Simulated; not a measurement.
**Si3C: how the settings move a single-point run**

How sensitive is a single-point run of Si3C to its settings? A reference run comes first, then four runs with altered input. The cell is built on a prototype (ordering on diamond) and needn't be the phase found in nature.

Program: an electronic-structure code. Level of theory: reference: DFT, HSE06, plane waves, PAW. These are calculated values, not measurements.

### Step 1. Starting point

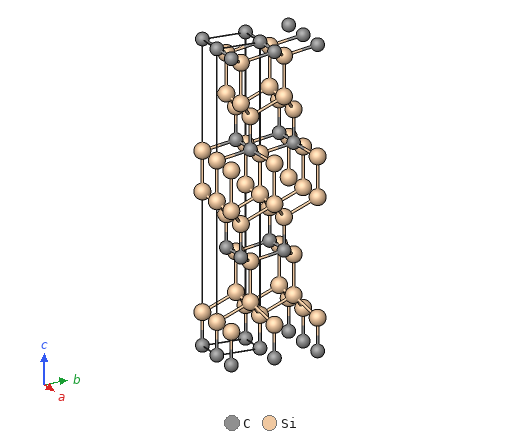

The starting structure, seen slightly off an axis (carbon grey, silicon light orange). 2×2×1 cells are drawn. Atoms on the faces are drawn again on the opposite ones. The cell drawn here is the conventional one, which holds 3 of the cells typed in the input.

Coordinates:

```cif
data_structure
_symmetry_space_group_name_H-M 'R3m:H'
_symmetry_Int_Tables_number 160
_cell_length_a 3.3972
_cell_length_b 3.3972
_cell_length_c 17.6127
_cell_angle_alpha 90.000
_cell_angle_beta 90.000
_cell_angle_gamma 120.000
_cell_volume 176.04
loop_
_atom_site_label
_atom_site_type_symbol
_atom_site_symmetry_multiplicity
_atom_site_Wyckoff_symbol
_atom_site_fract_x
_atom_site_fract_y
_atom_site_fract_z
_atom_site_occupancy
C1 C 3 a 0.00000 0.00000 0.00103 1
Si1 Si 3 a 0.33333 0.66667 0.17005 1
Si2 Si 3 a 0.33333 0.66667 0.30279 1
Si3 Si 3 a 0.00000 0.00000 0.10947 1
```

### Step 2. Reference

Input file input.yaml:

```yaml
crystal:
  lattice:
    - [1.6986113246, 0.9806937055, 5.8709154094]
    - [-1.6986113246, 0.9806937055, 5.8709154094]
    - [0.0, -1.961387411, 5.8709154094]
  atoms:
    - { symbol: C, position: [0.9989692349, -0.0010307651, -0.0010307651] }
    - { symbol: Si, position: [0.4966196746, 0.4966196746, 0.4966196746] }
    - { symbol: Si, position: [0.3638779033, 0.3638779033, 0.3638779033] }
    - { symbol: Si, position: [0.8905331871, 0.8905331871, 0.8905331871] }
kpoints:
  mp_grid: { grid: [4, 4, 4] }
hamiltonian:
  xc: hse06
scf:
  occupations: { method: fermi_dirac, width: 0.02 }
  n_extra_bands: 5
output:
  forces: true
  stress: true
  eigenvalues: true
```

Started as:

```console
$ dft run input.yaml --threads 4 --pin off --max-ram 3686MiB --backend cpu --events-out ev --progress --plain --runs-dir out
```

The program printed, cut to the lines that bear on the results:

```text
Warning: output.stress: scf.convergence.dr2_threshold = 1e-7 eV (the SCF's general default) is looser than the 4e-10 eV advised for a printed stress (1e-10 eV for each atom of the cell: 4). What an SCF threshold leaves in a stress goes as its square root, and in the free energy as the [...]
Warning: output.stress: scf.exx.energy_threshold = 1e-6 eV is looser than the 4e-8 eV advised for a stress under a hybrid functional (1e-8 eV for each atom of the cell: 4). Every SCF of the exchange loop can meet its threshold on dr2 while the loop round them stops early: no threshold on [...]
Warning: RAYON_NUM_THREADS=4 ignored (pool sized by the plan → 4); use --threads N
[...]
scf.n_extra_bands = 5 over 8 filled bands (N_el = 16.0): the run solves 13 bands
[...]
Pseudopotentials: kind: paw
Pseudopotential: C, paw, valence charge 4, recommended cutoff 420 eV (normal), C.paw
Pseudopotential: Si, paw, valence charge 4, recommended cutoff 420 eV (normal), Si.paw
Functional definition: HSE06
[...]
Crystal: 4 atoms, lattice volume = 58.679 Å³
Basis set: ecut = 420 eV, 1147 PW (Γ), FFT grids on a1−a3, a2−a3, a3, exchange–correlation on 48×48×90 points (8 copies of the dense FFT grid, shifted against one another)
Bands: 13, of which v1, the nominal top of the filled ones, is band 8 counted from 1 (7 counted from 0)
Symmetry: 6 space group operations
Space group: R3m (ITA 160), of the structure as read, at distance tolerance 3.9e-5 Å
k-points: 13 of 64 (time reversal used)
[...]
SCF iter   1: F=—  HF=-2156.942277 eV  |F-HF|=—  |Δ(HF+E_count)|=         —  Δρ=3.49e-3  dr2=1.57e-2  ethr=1.77e-3  ⟨swp⟩=9.2  Hψ=940  notcnv=0
[...]
Frozen-core exchange: fock
[...]
SCF 2 stopped early in 6 iterations: F = -2158.324305 eV  dr2 = 3.50e-6
[...]
hybrid outer 1: dexx = +1.029e-2 eV, tail = 1.05e-5 eV
[...]
Frozen-core exchange: fock
[...]
SCF iter   6: F=-2158.324266 eV  HF=-2158.324266 eV  |F-HF|=3.83e-10  |Δ(HF+E_count)|=   1.27e-9  Δρ=8.57e-7  dr2=5.16e-10  ethr=2.27e-11  ⟨swp⟩=3.0  Hψ=299  notcnv=0  defer=3
[...]
hybrid outer 2: dexx = +2.981e-7 eV, tail = 2.26e-9 eV, Δε = 1.29e-3 eV (about 2.70e-5 eV left of the loop's levels), ΔF = 1.41e-3 eV/Å (tail 1.42e-4)
hybrid SCF converged: 2 outer / 12 inner (+9 warm-up), last move |dexx| = 2.98e-7 eV, tail = 2.26e-9 eV
Stability not checked: this state was not tested for a lower state beside it, because the functional holds exact exchange (a hybrid, or Hartree-Fock), whose exchange loop this test does not read (fock_operator; see scf.lower_state_search)
Free energy (F): -2158.324266 eV
Frozen-core exchange: fock
[...]
E sigma→0 (E₀):  -2158.322727 eV
Entropy (-TS):   -0.003077 eV (-0.769 meV/atom)
Fermi energy:    9.143847 eV
[...]
--- Forces (eV/Å), atoms counted from 1 ---
  atom   1  C     -0.00000000    -0.00000000     0.06400717
  atom   2  Si     0.00000000     0.00000000    -0.11101533
  atom   3  Si     0.00000000    -0.00000000    -0.25623132
  atom   4  Si     0.00000000    -0.00000000     0.30324292
[...]
--- Stress (GPa, compression-positive) ---
       -0.396530      -0.000000       0.000000
        0.000000      -0.396530       0.000000
       -0.000000       0.000000      -1.186996
  P = ⅓ Tr σ = -0.6600 GPa (-6.600 kbar)
--- Band table (eV; the first three rows and the last of 13) ---
  k-point 0: bands = ["-8.2477", "-4.4719", "-1.5164", "5.1822", "5.1822", "6.7175", "9.3408", "9.3883", "9.3883", "11.9302", "12.7515", "12.7515", "13.3232"]
[...]
```

Wall time 15 s (4 threads of Arm Neoverse N1, shared host); peak memory 0.75 GiB.

### Step 3. Again, with mp_grid.grid [6, 6, 6], xc pbe, accuracy low

input.yaml: that of step 2 with these lines changed.

```diff
@@ -11,5 +11,5 @@
 kpoints:
-  mp_grid: { grid: [4, 4, 4] }
+  mp_grid: { grid: [6, 6, 6] }
 hamiltonian:
-  xc: hse06
+  xc: pbe
 scf:
@@ -21 +21,2 @@
   eigenvalues: true
+accuracy: low
```

Started as:

```console
$ dft run input.yaml --threads 4 --pin off --max-ram 3686MiB --backend cpu --events-out ev --progress --plain --runs-dir out
```

The program printed, cut to the lines that bear on the results:

```text
Warning: RAYON_NUM_THREADS=4 ignored (pool sized by the plan → 4); use --threads N
[...]
scf.n_extra_bands = 5 over 8 filled bands (N_el = 16.0): the run solves 13 bands
[...]
[... 3 set-up lines as earlier in the session ...]
Functional definition: PBE
[...]
Crystal: 4 atoms, lattice volume = 58.679 Å³
Basis set: ecut = 420 eV, 1147 PW (Γ), FFT grids on a1−a3, a2−a3, a3, exchange–correlation on 48×48×90 points (8 copies of the dense FFT grid, shifted against one another)
Bands: 13, of which v1, the nominal top of the filled ones, is band 8 counted from 1 (7 counted from 0)
[... 2 set-up lines as earlier in the session ...]
k-points: 32 of 216 (time reversal used)
[...]
SCF iter   6: F=-2157.093030 eV  HF=-2157.093030 eV  |F-HF|=1.79e-9  |Δ(HF+E_count)|=   1.18e-6  Δρ=7.15e-6  dr2=2.35e-8  ethr=6.25e-10  ⟨swp⟩=8.6  Hψ=2428  notcnv=0
[...]
SCF converged after 6 iterations
Free energy (F): -2157.093030 eV
[...]
E sigma→0 (E₀):  -2157.092191 eV
Entropy (-TS):   -0.001679 eV (-0.420 meV/atom)
Fermi energy:    8.831322 eV
[...]
--- Forces (eV/Å), atoms counted from 1 ---
  atom   1  C      0.00000000     0.00000000     0.12057217
  atom   2  Si     0.00000000     0.00000000    -0.06190449
  atom   3  Si     0.00000000     0.00000000    -0.12947874
  atom   4  Si     0.00000000     0.00000000     0.07077451
[...]
--- Stress (GPa, compression-positive) ---
        1.923896       0.000000       0.000000
        0.000000       1.923896       0.000000
        0.000000      -0.000000       1.925655
  P = ⅓ Tr σ = 1.9245 GPa (19.245 kbar)
--- Band table (eV; the first three rows and the last of 32) ---
  k-point 0: bands = ["-6.3330", "-2.8344", "-0.2785", "5.7179", "5.7179", "7.1634", "8.9335", "9.5771", "9.5771", "11.3715", "12.1548", "12.1548", "12.8436"]
[...]
```

Wall time 1.2 s (4 threads of Arm Neoverse N1, shared host); peak memory 0.33 GiB.

Total energies don't compare across a change of functional; the pressure goes from -0.7 to 1.9 GPa and the largest force goes from 0.30 to 0.13 eV/Å. The k-point mesh and accuracy level changed too. Cost: 6 SCF cycles against 21, 1.2 s against 15 s.

### Step 4. Again, with exchange pbe, correlation pbe, coeff 0.3, omega 0.3

input.yaml: that of step 2 with these lines changed.

```diff
@@ -13,3 +13,3 @@
 hamiltonian:
-  xc: hse06
+  xc: { exchange: pbe, correlation: pbe, exx: { coeff: 0.3, omega: 0.3 } }
 scf:
```

Started as:

```console
$ dft run input.yaml --threads 4 --pin off --max-ram 3686MiB --backend cpu --events-out ev --progress --plain --runs-dir out
```

The program printed, cut to the lines that bear on the results:

```text
Warning: output.stress: scf.convergence.dr2_threshold = 1e-7 eV (the SCF's general default) is looser than the 4e-10 eV advised for a printed stress (1e-10 eV for each atom of the cell: 4). What an SCF threshold leaves in a stress goes as its square root, and in the free energy as the [...]
Warning: output.stress: scf.exx.energy_threshold = 1e-6 eV is looser than the 4e-8 eV advised for a stress under a hybrid functional (1e-8 eV for each atom of the cell: 4). Every SCF of the exchange loop can meet its threshold on dr2 while the loop round them stops early: no threshold on [...]
Warning: RAYON_NUM_THREADS=4 ignored (pool sized by the plan → 4); use --threads N
[...]
scf.n_extra_bands = 5 over 8 filled bands (N_el = 16.0): the run solves 13 bands
[...]
[... 3 set-up lines as earlier in the session ...]
Functional definition: unnamed
[...]
Crystal: 4 atoms, lattice volume = 58.679 Å³
[...]
hybrid outer 2: dexx = +1.666e-7 eV, tail = 3.57e-9 eV, Δε = 1.12e-3 eV (about 2.50e-5 eV left of the loop's levels), ΔF = 2.61e-3 eV/Å (tail 1.83e-4)
hybrid SCF converged: 2 outer / 10 inner (+9 warm-up), last move |dexx| = 1.67e-7 eV, tail = 3.57e-9 eV
Stability not checked: this state was not tested for a lower state beside it, because the functional holds exact exchange (a hybrid, or Hartree-Fock), whose exchange loop this test does not read (fock_operator; see scf.lower_state_search)
Free energy (F): -2158.540758 eV
Frozen-core exchange: fock
[...]
E sigma→0 (E₀):  -2158.539178 eV
Entropy (-TS):   -0.003159 eV (-0.790 meV/atom)
Fermi energy:    9.138016 eV
[...]
--- Forces (eV/Å), atoms counted from 1 ---
  atom   1  C      0.00000000     0.00000000     0.05460348
  atom   2  Si     0.00000000     0.00000000    -0.10402130
  atom   3  Si     0.00000000    -0.00000000    -0.26319581
  atom   4  Si     0.00000000     0.00000000     0.31262779
[...]
--- Stress (GPa, compression-positive) ---
       -0.587947       0.000000       0.000000
        0.000000      -0.587947       0.000000
        0.000000       0.000000      -1.408460
  P = ⅓ Tr σ = -0.8615 GPa (-8.615 kbar)
--- Band table (eV; the first three rows and the last of 13) ---
  k-point 0: bands = ["-8.3913", "-4.5494", "-1.5224", "5.2043", "5.2043", "6.7406", "9.3123", "9.3704", "9.3704", "11.9119", "12.7381", "12.7381", "13.3024"]
[...]
```

Run time: 15 s. Hardware: 4 threads of Arm Neoverse N1, shared host; peak memory 0.75 GiB.

A change of functional puts the total energy on another scale; pressure, gap, moments and forces, where computed, barely move.

### Step 5. Again, with exchange pbe, correlation pbe, coeff 0.1

input.yaml: that of step 2 with these lines changed.

```diff
@@ -13,3 +13,3 @@
 hamiltonian:
-  xc: hse06
+  xc: { exchange: pbe, correlation: pbe, exx: { coeff: 0.1 } }
 scf:
```

Started as:

```console
$ dft run input.yaml --threads 4 --pin off --max-ram 3686MiB --backend cpu --events-out ev --progress --plain --runs-dir out
```

The program printed, cut to the lines that bear on the results:

```text
Warning: output.stress: scf.convergence.dr2_threshold = 1e-7 eV (the SCF's general default) is looser than the 4e-10 eV advised for a printed stress (1e-10 eV for each atom of the cell: 4). What an SCF threshold leaves in a stress goes as its square root, and in the free energy as the [...]
Warning: output.stress: scf.exx.energy_threshold = 1e-6 eV is looser than the 4e-8 eV advised for a stress under a hybrid functional (1e-8 eV for each atom of the cell: 4). Every SCF of the exchange loop can meet its threshold on dr2 while the loop round them stops early: no threshold on [...]
Warning: RAYON_NUM_THREADS=4 ignored (pool sized by the plan → 4); use --threads N
[...]
scf.n_extra_bands = 5 over 8 filled bands (N_el = 16.0): the run solves 13 bands
[...]
[... 4 set-up lines as earlier in the session ...]
[...]
Crystal: 4 atoms, lattice volume = 58.679 Å³
[...]
hybrid outer 2: dexx = +3.267e-8 eV, tail = 1.06e-10 eV, Δε = 6.15e-4 eV (about 7.74e-6 eV left of the loop's levels), ΔF = 6.83e-4 eV/Å (tail 3.95e-5)
hybrid SCF converged: 2 outer / 15 inner (+8 warm-up), last move |dexx| = 3.27e-8 eV, tail = 1.06e-10 eV
Stability not checked: this state was not tested for a lower state beside it, because the functional holds exact exchange (a hybrid, or Hartree-Fock), whose exchange loop this test does not read (fock_operator; see scf.lower_state_search)
Free energy (F): -2157.699515 eV
Frozen-core exchange: fock
[...]
E sigma→0 (E₀):  -2157.698670 eV
Entropy (-TS):   -0.001690 eV (-0.422 meV/atom)
Fermi energy:    9.010071 eV
[...]
--- Forces (eV/Å), atoms counted from 1 ---
  atom   1  C      0.00000000    -0.00000000     0.14778219
  atom   2  Si     0.00000000     0.00000000    -0.36783285
  atom   3  Si     0.00000000     0.00000000    -0.36462972
  atom   4  Si     0.00000000    -0.00000000     0.58464967
[...]
--- Stress (GPa, compression-positive) ---
        0.152186       0.000000       0.000000
        0.000000       0.152186       0.000000
        0.000000       0.000000       0.963850
  P = ⅓ Tr σ = 0.4227 GPa (4.227 kbar)
--- Band table (eV; the first three rows and the last of 13) ---
  k-point 0: bands = ["-7.2112", "-3.7451", "-0.9341", "5.4690", "5.4690", "6.8727", "9.2611", "9.5036", "9.5036", "11.7678", "12.5711", "12.5711", "13.1311"]
[...]
```

Wall time 15 s (4 threads of Arm Neoverse N1, shared host); peak memory 0.75 GiB.

A change of functional puts the total energy on another scale; the pressure goes from -0.7 to 0.4 GPa and the largest force goes from 0.30 to 0.58 eV/Å. At this fixed cell a higher pressure means that this functional prefers a larger volume than the reference.

### Step 6. Changing settings: occupations.width 0.5

input.yaml: that of step 2 with these lines changed.

```diff
@@ -15,3 +15,3 @@
 scf:
-  occupations: { method: fermi_dirac, width: 0.02 }
+  occupations: { method: fermi_dirac, width: 0.5 }
   n_extra_bands: 5
```

Started as:

```console
$ dft run input.yaml --threads 4 --pin off --max-ram 3686MiB --backend cpu --events-out ev --progress --plain --runs-dir out
```

The program printed, cut to the lines that bear on the results:

```text
Warning: output.stress: scf.convergence.dr2_threshold = 1e-7 eV (the SCF's general default) is looser than the 4e-10 eV advised for a printed stress (1e-10 eV for each atom of the cell: 4). What an SCF threshold leaves in a stress goes as its square root, and in the free energy as the [...]
Warning: output.stress: scf.exx.energy_threshold = 1e-6 eV is looser than the 4e-8 eV advised for a stress under a hybrid functional (1e-8 eV for each atom of the cell: 4). Every SCF of the exchange loop can meet its threshold on dr2 while the loop round them stops early: no threshold on [...]
Warning: RAYON_NUM_THREADS=4 ignored (pool sized by the plan → 4); use --threads N
[...]
scf.n_extra_bands = 5 over 8 filled bands (N_el = 16.0): the run solves 13 bands
[...]
[... 4 set-up lines as earlier in the session ...]
[...]
Crystal: 4 atoms, lattice volume = 58.679 Å³
[...]
hybrid outer 2: dexx = +1.448e-7 eV, tail = 1.92e-9 eV, Δε = 1.37e-3 eV (about 2.96e-5 eV left of the loop's levels), ΔF = 8.32e-4 eV/Å (tail 1.42e-4)
hybrid SCF converged: 2 outer / 12 inner (+9 warm-up), last move |dexx| = 1.45e-7 eV, tail = 1.92e-9 eV
Stability not checked: this state was not tested for a lower state beside it, because the functional holds exact exchange (a hybrid, or Hartree-Fock), whose exchange loop this test does not read (fock_operator; see scf.lower_state_search)
Free energy (F): -2158.600633 eV
Frozen-core exchange: fock
[...]
E sigma→0 (E₀):  -2158.308078 eV
Entropy (-TS):   -0.585110 eV (-146.277 meV/atom)
Fermi energy:    8.740570 eV
[...]
--- Forces (eV/Å), atoms counted from 1 ---
  atom   1  C      0.00000000    -0.00000000     0.02157099
  atom   2  Si     0.00000000     0.00000000    -0.36647307
  atom   3  Si     0.00000000     0.00000000    -0.34384219
  atom   4  Si    -0.00000000    -0.00000000     0.68874858
[...]
--- Stress (GPa, compression-positive) ---
       -0.120469       0.000000      -0.000000
        0.000000      -0.120469       0.000000
        0.000000       0.000000      -0.010730
  P = ⅓ Tr σ = -0.0839 GPa (-0.839 kbar)
--- Band table (eV; the first three rows and the last of 13) ---
  k-point 0: bands = ["-8.2184", "-4.5260", "-1.5004", "5.2356", "5.2356", "6.7324", "9.3203", "9.3203", "9.3207", "11.9378", "12.7631", "12.7631", "13.3028"]
[...]
```

It took 76 s on 4 threads of Arm Neoverse N1, shared host; peak memory 0.68 GiB.

Changing the smearing moves the energy by +3.7 meV/atom (σ→0 values), and the pressure goes from -0.7 to -0.1 GPa and the largest force goes from 0.30 to 0.69 eV/Å. Cost: 76 s against 15 s.

### Step 7. Comparison

```csv
run,ending,energy change,pressure (GPa),gap (eV),force (eV/Å),cycles,time
reference,converged,0,-0.7,0.00,0.30,21,15 s
"1: mp_grid.grid [6, 6, 6], xc pbe, accuracy low",converged,not comparable,1.9,0.00,0.13,6,1.2 s
"2: exchange pbe, correlation pbe, coeff 0.3, omega 0.3",converged,not comparable,-0.9,0.00,0.31,19,15 s
"3: exchange pbe, correlation pbe, coeff 0.1",converged,not comparable,0.4,0.00,0.58,23,15 s
4: occupations.width 0.5,converged,+3.7 meV/atom (σ→0),-0.1,0.00,0.69,21,76 s
```

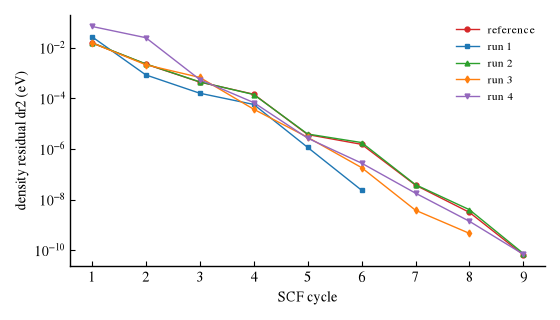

Residual by cycle in the longest SCF loop of each run; runs are numbered as in the table.

**Reading.** «occupations.width 0.5» moves the energy by +3.7 meV/atom. Of the variants the dearest is «occupations.width 0.5» (76 s), the cheapest «mp_grid.grid [6, 6, 6], xc pbe, accuracy low» (1.2 s), on a shared host.
